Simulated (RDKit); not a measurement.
# C2H5NOS (SMILES NC(=O)CS) at 3 levels

Wanted: a comparison of 3 runs (MMFF94, UFF, extended Hückel) of C2H5NOS. 

The results are computed with RDKit 2026.09.1.

1 further run of the same task is left out (set aside as unsound or not needed).

## Step 1: The structure to begin with

C2H5NOS has 10 atoms, charge 0, and is taken as a singlet. As SMILES, `NC(=O)CS`. Geometry: relaxed at GFN2-xTB. This is one conformer, not always the lowest.

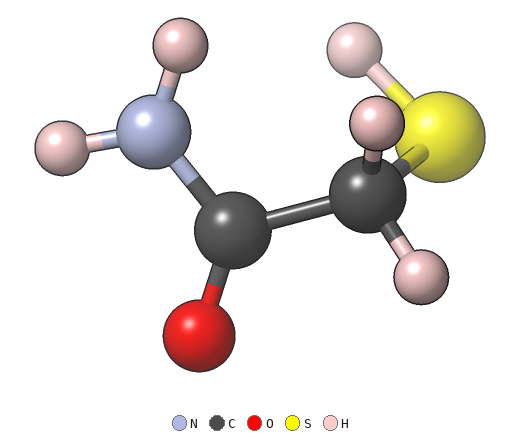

Viewed from a chosen angle; nitrogen light blue, carbon dark grey, oxygen red, sulfur yellow, hydrogen pink.

## Step 2: A single-point energy at MMFF94 (run 1)

File mol.xyz:

```xyz
10

N      0.942460     0.652930     0.805000
C     -0.171000    -0.120490     0.818030
O     -0.897180    -0.205080     1.776390
C     -0.433490    -0.833770    -0.495750
S     -1.231820     0.298610    -1.690710
H      1.191580     1.148230     1.644930
H      1.592020     0.653090     0.039300
H     -1.152600    -1.635980    -0.341090
H      0.480040    -1.226280    -0.942940
H     -0.320030     1.268750    -1.613150
```

File run.py:

```python
# MMFF94 energy with RDKit
import json
import numpy as np
from rdkit import Chem
from rdkit.Chem import AllChem
from rdkit.Chem import rdDetermineBonds

m = Chem.MolFromXYZFile("mol.xyz")
rdDetermineBonds.DetermineBonds(m, charge=0)
print("perceived SMILES:", Chem.MolToSmiles(Chem.RemoveHs(m)))
symbols = [a.GetSymbol() for a in m.GetAtoms()]
start = m.GetConformer().GetPositions().copy()

props = AllChem.MMFFGetMoleculeProperties(m, mmffVariant="MMFF94")
ff = AllChem.MMFFGetMoleculeForceField(m, props)
e = ff.CalcEnergy()
g = np.array(ff.CalcGrad()).reshape(-1, 3)
print(f"MMFF94 energy {e:.5f} kcal/mol, gradient norm {np.linalg.norm(g):.4f} kcal/mol/angstrom")
print("atom  type  charge   gradient")
for i, a in enumerate(symbols):
    print(f"{a:<2}{i + 1:<3} {props.GetMMFFAtomType(i):4d} {props.GetMMFFPartialCharge(i):8.4f}  " + " ".join(f"{c:9.4f}" for c in g[i]))
names = ["Bond", "Angle", "StretchBend", "Oop", "Torsion", "VdW", "Ele"]
terms = []
for name in names:
    for other in names:
        getattr(props, f"SetMMFF{other}Term")(other == name)
    terms.append(AllChem.MMFFGetMoleculeForceField(m, props).CalcEnergy())
    print(f"{name:<12} {terms[-1]:11.5f} kcal/mol")
json.dump(dict(symbols=symbols, start=start.tolist(), energy=e, gradient=g.tolist(), charges_other=[props.GetMMFFPartialCharge(i) for i in range(len(symbols))], atom_types=[str(props.GetMMFFAtomType(i)) for i in range(len(symbols))], energy_term_names=names, energy_terms=terms), open("results.json", "w"))
```

On the command line:

```bash
$ python run.py
```

Log:

```text
perceived SMILES: NC(=O)CS
MMFF94 energy 0.94381 kcal/mol, gradient norm 59.3278 kcal/mol/angstrom
atom  type  charge   gradient
N 1     10  -0.8000    -5.1118   -3.8342   -3.0323
C 2      3   0.5690   -11.0429    4.6848   39.3049
O 3      7  -0.5700    18.3340    0.7353  -32.1033
C 4      1   0.2910    12.2610   -5.3978    6.7186
S 5     15  -0.4100    -0.9277    1.7642   -1.9479
H 6     28   0.3700    -0.2625   -2.1127   -5.5659
H 7     28   0.3700    -5.0080   -1.0998    4.0282
H 8      5   0.0000    -3.1428    6.5508   -3.9909
H 9      5   0.0000    -2.5302    1.8240   -2.8742
H 10    71   0.1800    -2.5690   -3.1146   -0.5372
Bond             0.77230 kcal/mol
Angle            1.39791 kcal/mol
StretchBend      0.31685 kcal/mol
Oop             -0.04913 kcal/mol
Torsion          4.19072 kcal/mol
VdW              1.89893 kcal/mol
Ele             -7.58375 kcal/mol
```

Wall time 0.14 s (1 thread of Intel Xeon 6975P-C (Granite Rapids), shared host).

## Step 3: The energy at UFF (run 2)

File mol.sdf:

```

     RDKit          3D

 10  9  0  0  0  0  0  0  0  0999 V2000
    0.9425    0.6529    0.8050 N   0  0  0  0  0  0  0  0  0  0  0  0
   -0.1710   -0.1205    0.8180 C   0  0  0  0  0  0  0  0  0  0  0  0
   -0.8972   -0.2051    1.7764 O   0  0  0  0  0  0  0  0  0  0  0  0
   -0.4335   -0.8338   -0.4958 C   0  0  0  0  0  0  0  0  0  0  0  0
   -1.2318    0.2986   -1.6907 S   0  0  0  0  0  0  0  0  0  0  0  0
    1.1916    1.1482    1.6449 H   0  0  0  0  0  0  0  0  0  0  0  0
    1.5920    0.6531    0.0393 H   0  0  0  0  0  0  0  0  0  0  0  0
   -1.1526   -1.6360   -0.3411 H   0  0  0  0  0  0  0  0  0  0  0  0
    0.4800   -1.2263   -0.9429 H   0  0  0  0  0  0  0  0  0  0  0  0
   -0.3200    1.2688   -1.6132 H   0  0  0  0  0  0  0  0  0  0  0  0
  2  1  1  0
  3  2  2  0
  4  2  1  0
  5  4  1  0
  6  1  1  0
  7  1  1  0
  8  4  1  0
  9  4  1  0
 10  5  1  0
M  END
$$$$
```

File job.py:

```python
import json
import numpy as np
from rdkit import Chem
from rdkit.Chem import AllChem

m = Chem.MolFromMolFile("mol.sdf", removeHs=False)
symbols = [a.GetSymbol() for a in m.GetAtoms()]
start = m.GetConformer().GetPositions().copy()

ff = AllChem.UFFGetMoleculeForceField(m)
e = ff.CalcEnergy()
g = np.array(ff.CalcGrad()).reshape(-1, 3)
print(f"UFF energy {e:.5f} kcal/mol, gradient norm {np.linalg.norm(g):.4f} kcal/mol/angstrom")
json.dump(dict(symbols=symbols, start=start.tolist(), energy=e, gradient=g.tolist()), open("results.json", "w"))
```

On the command line:

```bash
$ python job.py
```

Log:

```text
UFF energy 14.54184 kcal/mol, gradient norm 197.3174 kcal/mol/angstrom
```

Wall time 0.14 s (1 thread of Intel Xeon 6975P-C (Granite Rapids), shared host).

## Step 4: Energy and one-electron properties at extended Hückel (run 3)

mol.xyz is that of step 2.

File ff.py:

```python
import json
import numpy as np
from rdkit import Chem
from rdkit.Chem import AllChem
from rdkit.Chem import rdDetermineBonds
from rdkit.Chem import rdEHTTools

molecule = Chem.MolFromXYZFile("mol.xyz")
symbols = [a.GetSymbol() for a in molecule.GetAtoms()]
start = molecule.GetConformer().GetPositions().copy()

ok, res = rdEHTTools.RunMol(molecule, keepOverlapAndHamiltonianMatrices=True)
if not ok:
    raise RuntimeError("the extended Hueckel run failed")
eps = np.array(res.GetOrbitalEnergies())
nel = res.numElectrons
homo = (nel + 1) // 2 - 1
print(f"{res.numOrbitals} orbitals, {nel} valence electrons, sum of one-electron energies {res.totalEnergy:.4f} eV")
for i in range(max(0, homo - 3), min(len(eps), homo + 4)):
    print(f"{i + 1:4d} {eps[i]:10.4f} eV", "(HOMO)" if i == homo else "(LUMO)" if i == homo + 1 else "")
q = np.array(res.GetAtomicCharges())
print("Mulliken charges:", " ".join(f"{a}{i + 1}={c:+.3f}" for i, (a, c) in enumerate(zip(symbols, q))))
op = res.GetReducedOverlapPopulationMatrix()
pairs = [(k, i, op[i * (i + 1) // 2 + k]) for i in range(len(symbols)) for k in range(i) if abs(op[i * (i + 1) // 2 + k]) > 0.1]
print("reduced overlap populations above 0.1")
for k, i, p in pairs:
    print(f"  {symbols[k]}{k + 1}-{symbols[i]}{i + 1} {p:7.3f}")
json.dump(dict(symbols=symbols, start=start.tolist(), energy=res.totalEnergy * 23.060548, homo=eps[homo], lumo=eps[homo + 1] if homo + 1 < len(eps) else None, orbital_energies=eps.round(4).tolist(), charges_mulliken=q.tolist(), bond_orders=[[k + 1, i + 1, round(p, 4)] for k, i, p in pairs], nel=nel), open("results.json", "w"))
```

On the command line:

```bash
$ python ff.py
```

Log:

```text
25 orbitals, 30 valence electrons, sum of one-electron energies -544.0016 eV
  12   -13.7664 eV
  13   -13.5939 eV
  14   -12.2503 eV
  15   -10.7207 eV (HOMO)
  16    -7.9842 eV (LUMO)
  17    -0.8359 eV
  18     2.8517 eV
Mulliken charges: N1=-0.389 C2=+1.009 O3=-1.150 C4=-0.081 S5=+0.157 H6=+0.223 H7=+0.224 H8=+0.025 H9=+0.022 H10=-0.039
reduced overlap populations above 0.1
  N1-C2   0.951
  C2-O3   0.894
  C2-C4   0.827
  C4-S5   0.612
  N1-H6   0.726
  N1-H7   0.735
  C4-H8   0.794
  C4-H9   0.793
  S5-H10   0.731
```

Wall time 0.12 s (1 thread of Intel Xeon 6975P-C (Granite Rapids), shared host).

Atomic charges (e):

| atom | Mulliken |
| --- | --- |
| N1 | -0.389 |
| C2 | +1.009 |
| O3 | -1.150 |
| C4 | -0.081 |
| S5 | +0.157 |
| H6 | +0.223 |
| H7 | +0.224 |
| H8 | +0.025 |
| H9 | +0.022 |
| H10 | -0.039 |

## Step 5: All runs side by side

| run | level | task | energy (Eh) | largest force (eV/Å) | wall time |
| --- | --- | --- | --- | --- | --- |
| 1 | MMFF94 | energy | 0.001504 | 1.782 | 0.14 s |
| 2 | UFF | energy | 0.023174 | 6.096 | 0.14 s |
| 3 | extended Hückel | properties | -19.991691 | – | 0.12 s |

## Step 6: Outcome

| quantity | value |
| --- | --- |
| run 3: sum of orbital energies | -19.99169 Eh |
| run 3: HOMO energy | -10.72 eV |
| run 3: LUMO energy | -7.98 eV |
| run 3: HOMO–LUMO gap | 2.74 eV |

Force-field and semi-empirical energies have zeros of their own, so their totals don't compare. All runs together took 0.4 s, the longest 0.14 s.
